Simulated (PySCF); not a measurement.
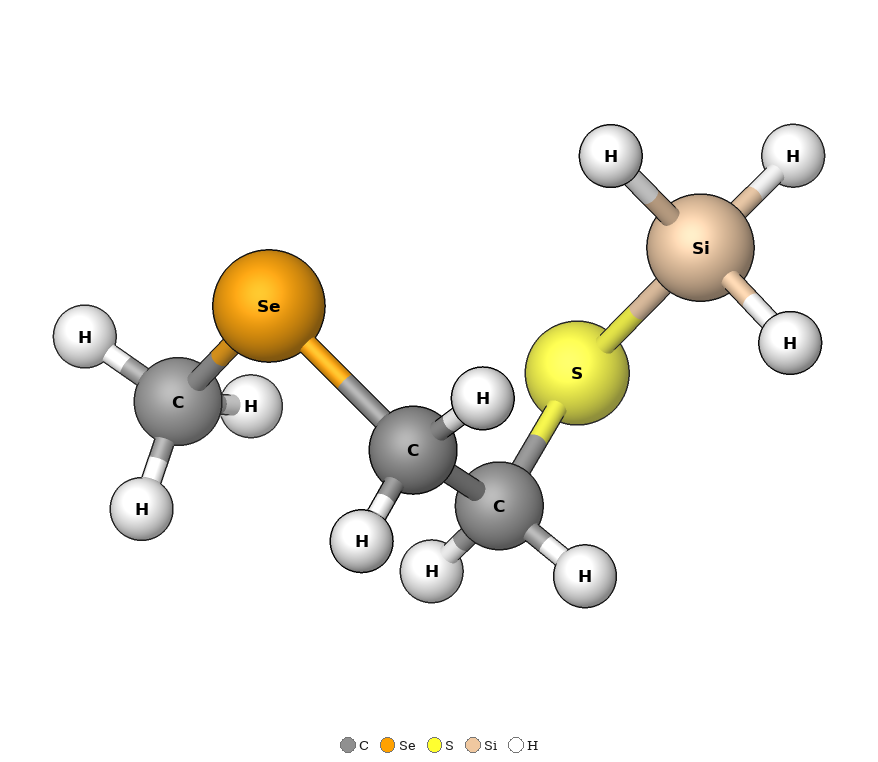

Rendered structure (ball-and-stick style). Every bond is drawn as one stick, whatever its order.

The computed structure is the end point of a PBE0-D3(BJ)/def2-SVP optimisation. No frequency run is at hand to confirm it as a minimum.

Describe the molecule.

It has 16 atoms: 3 carbon, 10 hydrogen, 1 sulfur, 1 selenium and 1 silicon (C₃H₁₀SSeSi). SMILES: `C[Se]CCS[SiH3]`. It has no ring. Among its groups: Si–H bond. The point group is C1. Coordination: 3 C tetrahedral; 1 Se bent; 1 S bent; 1 Si tetrahedral.

The PBE0-D3(BJ)/def2-SVP geometry optimisation behind this (16 atoms in its input) took 68 s on one thread (processor not recorded).
